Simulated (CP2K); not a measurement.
**ZnI2 (SMILES [I][Zn][I]): levels of theory compared**

We compute a comparison of 3 runs (GFN0-xTB, GFN1-xTB, GFN2-xTB) of ZnI2. 

The results are computed with CP2K 2026.2.

3 further runs of the same task are left out: 3 set aside as unsound or not needed.

### 1 The system as given

ZnI2 has 3 atoms, charge 0, and is taken as a singlet. SMILES: `[I][Zn][I]`. Geometry: a GFN2-xTB relaxation, a rough one for these elements and not checked as a minimum.

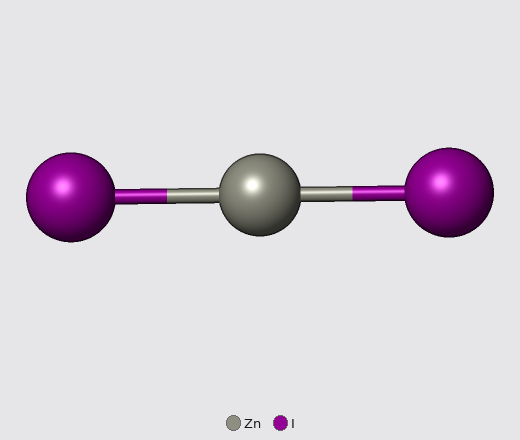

Viewed from a chosen angle; zinc grey, iodine purple.

### 2 A single-point energy at GFN0-xTB (run 1)

The input, qs.inp:

```
&GLOBAL
    PROJECT qs
    RUN_TYPE ENERGY
    PRINT_LEVEL MEDIUM
&END GLOBAL

&FORCE_EVAL
    METHOD QS
    &DFT
        CHARGE 0
        MULTIPLICITY 1
        &QS
            METHOD XTB
            EPS_DEFAULT 1.0E-10
            &XTB
                GFN_TYPE 0
                CHECK_ATOMIC_CHARGES F
            &END XTB
        &END QS
        ! cluster boundary conditions
        &POISSON
            PERIODIC NONE
            POISSON_SOLVER ANALYTIC
        &END POISSON
        &SCF
            SCF_GUESS ATOMIC
            EPS_SCF 1.0E-06
            MAX_SCF 150
            ADDED_MOS 2
            &DIAGONALIZATION
                ALGORITHM STANDARD
            &END DIAGONALIZATION
            &MIXING
                METHOD DIRECT_P_MIXING
                ALPHA 0.4
            &END MIXING
            &SMEAR ON
                METHOD FERMI_DIRAC
                ELECTRONIC_TEMPERATURE [K] 300
            &END SMEAR
        &END SCF
        ! extra output
        &PRINT
            &MOMENTS
                PERIODIC F
                REFERENCE COM
                MAX_MOMENT 1
            &END MOMENTS
            &MO ON
                ENERGIES T
                OCCUPATION_NUMBERS T
                NDIGITS 6
                &EACH
                    QS_SCF 0
                &END EACH
                ADD_LAST NUMERIC
            &END MO
            &HIRSHFELD OFF
            &END HIRSHFELD
        &END PRINT
    &END DFT
    ! atoms, cell and kinds
    &SUBSYS
        &CELL
            ABC [angstrom] 8 8 12.9
            PERIODIC NONE
        &END CELL
        &COORD
            Zn    -0.000610    -0.000350    -0.000010
            I     -0.016230    -0.020630     2.446110
            I      0.016840     0.020980    -2.446100
        &END COORD
        &TOPOLOGY
            &CENTER_COORDINATES
            &END CENTER_COORDINATES
        &END TOPOLOGY
    &END SUBSYS
&END FORCE_EVAL
```

Run with:

```sh
$ OMP_NUM_THREADS=1 cp2k.psmp -i qs.inp > qs.out 2>&1
```

Standard output:

```text
CP2K| version string:                                       CP2K version 2026.2
[...]
 GLOBAL| Method name                                                        CP2K
[...]
 GLOBAL| Run type                                                         ENERGY
[...]
                             - Atoms:                                          3
[...]
                             - Spherical basis functions:                     22
[...]
 Number of electrons:                                                         16
[...]
  Fermi energy:                                                -0.23537297302132
[...]
 TB_DIPOLE| Moment [Debye]         -0.00361867      -0.00207601      -0.00011890
 TB_DIPOLE| Derivative [a.u.]       0.00000000       0.00000000       0.00000000
[...]
 ENERGY| Total FORCE_EVAL ( QS ) energy [hartree]             -7.911472228057018
[...]
```

It took 0.24 s on 1 thread of Arm Neoverse V1, shared host.

### 3 Energy and gradient at GFN1-xTB (run 2)

The input, gas.inp:

```
&GLOBAL
  PROJECT_NAME gas
  RUN_TYPE ENERGY_FORCE
  PRINT_LEVEL HIGH
&END GLOBAL

&FORCE_EVAL
  METHOD Quickstep
  &DFT
    CHARGE 0
    MULTIPLICITY 1
    &QS
      METHOD XTB
      EPS_DEFAULT 1.0E-10
      &XTB
        GFN_TYPE TBLITE
        &TBLITE
          METHOD GFN1
        &END TBLITE
        CHECK_ATOMIC_CHARGES F
      &END XTB
    &END QS
    &POISSON
      PERIODIC NONE
      POISSON_SOLVER ANALYTIC
    &END POISSON
    &SCF
      SCF_GUESS ATOMIC
      EPS_SCF 1.0E-06
      MAX_SCF 150
      ADDED_MOS 2
      &DIAGONALIZATION
        ALGORITHM STANDARD
      &END DIAGONALIZATION
      &MIXING
        METHOD DIRECT_P_MIXING
        ALPHA 0.4
      &END MIXING
    &END SCF
    &PRINT
      &MOMENTS
        PERIODIC F
        REFERENCE COM
        MAX_MOMENT 1
      &END MOMENTS
      &MO ON
        ENERGIES T
        OCCUPATION_NUMBERS T
        NDIGITS 6
        &EACH
          QS_SCF 0
        &END EACH
        ADD_LAST NUMERIC
      &END MO
      &HIRSHFELD OFF
      &END HIRSHFELD
    &END PRINT
  &END DFT
  &SUBSYS
    &CELL
      ABC [angstrom] 10 10 14.9
      PERIODIC NONE
    &END CELL
    &COORD
      Zn    -0.000610    -0.000350    -0.000010
      I     -0.016230    -0.020630     2.446110
      I      0.016840     0.020980    -2.446100
    &END COORD
    &TOPOLOGY
      &CENTER_COORDINATES
      &END CENTER_COORDINATES
    &END TOPOLOGY
  &END SUBSYS
  &PRINT
    &FORCES ON
    &END FORCES
  &END PRINT
&END FORCE_EVAL
```

Run with:

```sh
$ OMP_NUM_THREADS=1 cp2k.psmp -i gas.inp > gas.out 2>&1
```

Standard output:

```text
CP2K| version string:                                       CP2K version 2026.2
[...]
 GLOBAL| Method name                                                        CP2K
[...]
 GLOBAL| Run type                                                   ENERGY_FORCE
[...]
                             - Atoms:                                          3
[...]
                             - Spherical basis functions:                     22
[...]
 Number of electrons:                                                         16
[...]
  *** SCF run converged in    11 steps ***
[...]
  Fermi energy:                                                -0.25248580081119
[...]
 TB_DIPOLE| Moment [Debye]         -0.00091101      -0.00052259      -0.00004078
 TB_DIPOLE| Derivative [a.u.]       0.00000000       0.00000000       0.00000000
[...]
 ENERGY| Total FORCE_EVAL ( QS ) energy [hartree]             -8.807544295582318
 FORCES| Atomic forces [hartree/bohr]
 FORCES|   Atom     x               y               z               |f|
 FORCES|      1  5.91029511E-06  3.37957867E-06  2.59872165E-06   7.28742029E-06
 FORCES|      2 -3.10663456E-05 -3.70601057E-05  4.15726112E-03   4.15754237E-03
 FORCES|      3  2.51560505E-05  3.36805270E-05 -4.15985984E-03   4.16007225E-03
 FORCES| Sum     2.54109884E-19 -1.55854062E-19  2.25514052E-17
 FORCES| Total atomic force                                       2.25533753E-17
 *** WARNING in force_env_methods.F:472 :: To print the stress tensor ***
 *** switch on the virial evaluation with the keyword: STRESS_TENSOR  ***
[...]
```

It took 0.32 s on 1 thread of Arm Neoverse V1, shared host.

### 4 Energy and forces at GFN2-xTB (run 3)

The input, calc.py:

```python
import numpy as np
from ase import Atoms
from ase.calculators.cp2k import CP2K

atoms = Atoms(['Zn', 'I', 'I'],
              positions=[(-0.000610, -0.000350, -0.000010),
                         (-0.016230, -0.020630, 2.446110),
                         (0.016840, 0.020980, -2.446100)])
atoms.set_cell([12.0, 12.0, 16.9])
atoms.center()
cp2k_input = """
&FORCE_EVAL
   METHOD QUICKSTEP
   &DFT
      CHARGE 0
      MULTIPLICITY 1
      &QS
         METHOD XTB
         EPS_DEFAULT 1.0E-10
         &XTB
            GFN_TYPE TBLITE
            &TBLITE
               METHOD GFN2
            &END TBLITE
            CHECK_ATOMIC_CHARGES F
         &END XTB
      &END QS
      &POISSON
         PERIODIC NONE
         POISSON_SOLVER ANALYTIC
      &END POISSON
      &SCF
         SCF_GUESS ATOMIC
         EPS_SCF 1.0E-07
         MAX_SCF 150
         ADDED_MOS 8
         &DIAGONALIZATION
            ALGORITHM STANDARD
         &END DIAGONALIZATION
         &MIXING
            METHOD DIRECT_P_MIXING
            ALPHA 0.4
         &END MIXING
         &SMEAR ON
            METHOD FERMI_DIRAC
            ELECTRONIC_TEMPERATURE [K] 300
         &END SMEAR
      &END SCF
      &PRINT
         &MOMENTS
            PERIODIC F
            REFERENCE COM
            MAX_MOMENT 1
         &END MOMENTS
         &MO ON
            ENERGIES T
            OCCUPATION_NUMBERS T
            NDIGITS 6
            &EACH
               QS_SCF 0
            &END EACH
            ADD_LAST NUMERIC
         &END MO
         &HIRSHFELD OFF
         &END HIRSHFELD
      &END PRINT
   &END DFT
   &SUBSYS
   &END SUBSYS
&END FORCE_EVAL
"""
cp2k = CP2K(command="cp2k.psmp -s", label="qs", inp=cp2k_input, basis_set=None, basis_set_file=None, potential_file=None, pseudo_potential=None, xc=None, cutoff=None, max_scf=None, charge=None, uks=False,
            force_eval_method=None, print_level="LOW", poisson_solver=None, stress_tensor=False)
atoms.calc = cp2k
e = atoms.get_potential_energy()
f = atoms.get_forces()
print(f"energy = {e:.6f} eV")
print("forces (eV/angstrom):")
for s, v in zip(atoms.get_chemical_symbols(), f):
    print(f"{s:2s} {v[0]:10.5f} {v[1]:10.5f} {v[2]:10.5f}")
```

Run with:

```sh
$ OMP_NUM_THREADS=1 python calc.py
```

Standard output:

```text
energy = -225.447959 eV
forces (eV/angstrom):
Zn    0.00023    0.00013    0.00009
I    -0.00011   -0.00006   -0.00021
I    -0.00011   -0.00007    0.00013
```

qs.out:

```text
CP2K| version string:                                       CP2K version 2026.2
 CP2K| Input file name                                                    qs.inp

[... 19 lines left out ...]
 *** WARNING in qs_kind_types.F:2330 :: Information provided in the input ***
[... 86 lines left out ...]
  Repulsive potential energy:                                   0.01232973627888
[... 4 lines left out ...]
  Electronic entropic energy:                                  -0.00000000000000
[... 5 lines left out ...]
 TB_DIPOLE| Dipole type                                             non-periodic
[... 3 lines left out ...]
 TB_DIPOLE| Derivative [a.u.]       0.00000000       0.00000000       0.00000000
[... 39 lines left out ...]
 -------------------------------------------------------------------------------
```

Wall time 0.87 s (1 thread of Arm Neoverse V1, shared host).

### 5 Overview of the runs

| run | level | task | cell | energy (Eh) | dipole moment (D) | HOMO energy (eV) | LUMO energy (eV) | wall time |
| --- | --- | --- | --- | --- | --- | --- | --- | --- |
| 1 | GFN0-xTB | energy | (8, 8, 12.9) | -7.911472 | 0.00 | -11.67 | -5.51 | 0.24 s |
| 2 | GFN1-xTB | gradient | (10, 10, 14.9) | -8.807544 | 0.00 | -10.80 | -5.97 | 0.32 s |
| 3 | GFN2-xTB | gradient | (12, 12, 16.9) | -8.285060 | 0.00 | -12.10 | -6.92 | 0.87 s |

### 6 Summary of results

| quantity | value |
| --- | --- |
| run 3: total energy | -8.28506 Eh |
| run 3: dipole moment (from atomic charges alone) | 0.00 D |
| run 3: HOMO energy | -12.10 eV |
| run 3: LUMO energy | -6.92 eV |
| run 3: HOMO–LUMO gap | 5.18 eV |

The HOMO–LUMO gap runs from 4.83 eV (GFN1-xTB) to 6.16 eV (GFN0-xTB). Force-field and semi-empirical energies have zeros of their own, so their totals don't compare. All runs together took 1.4 s, the longest 0.87 s.
